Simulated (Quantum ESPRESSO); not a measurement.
# Bands of puckered GeSe, 1 layer along high-symmetry lines

Puckered GeSe, 1 layer, with a = 4.287 Å and b = 3.971 Å in the plane. The plot shows bands computed with PBE in Quantum ESPRESSO. Dots are the computed points. Zero is the top of the valence band.

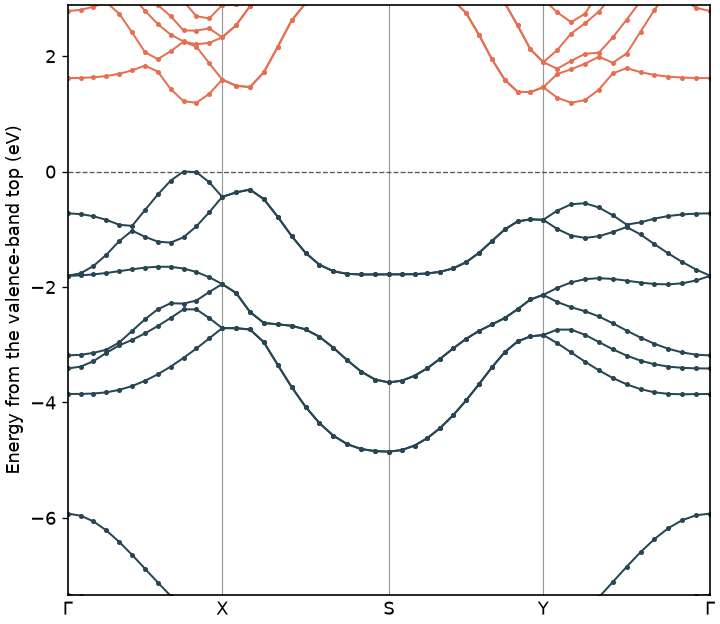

Along this path the valence-band top lies between X and Γ (about 25 % of the way from X) and the conduction-band bottom between X and Γ (about 17 % of the way from X). The gap between them is 1.19 eV and indirect; the smallest vertical gap is 1.20 eV, between X and Γ (about 17 % of the way from X). Another minimum, between Y and Γ (about 17 % of the way from Y), lies only 1 meV higher. The uppermost set of filled bands, six in number, spans 4.9 eV on these lines. Gaps from PBE tend to fall short of measured ones, often by a third or more. The run leaves out spin–orbit coupling, which splits some of these bands by up to a few tenths of an eV.

Wall times in the study that this comes from, which may hold more runs than are used here (Quantum ESPRESSO's pw.x, PBE, GeSe, 4 atoms, cutoff 40 Ry), all on 4 MPI ranks of Arm Neoverse N1, shared host:

| run | k-mesh | wall time |
| --- | --- | --- |
| SCF | 8×8×1 | 59 s |
| bands at fixed density | – | 99 s |

Each time is that of one step. Some steps read the files of earlier runs, which need not all be listed here.

[This study's Quantum ESPRESSO runs used version 7.5.]
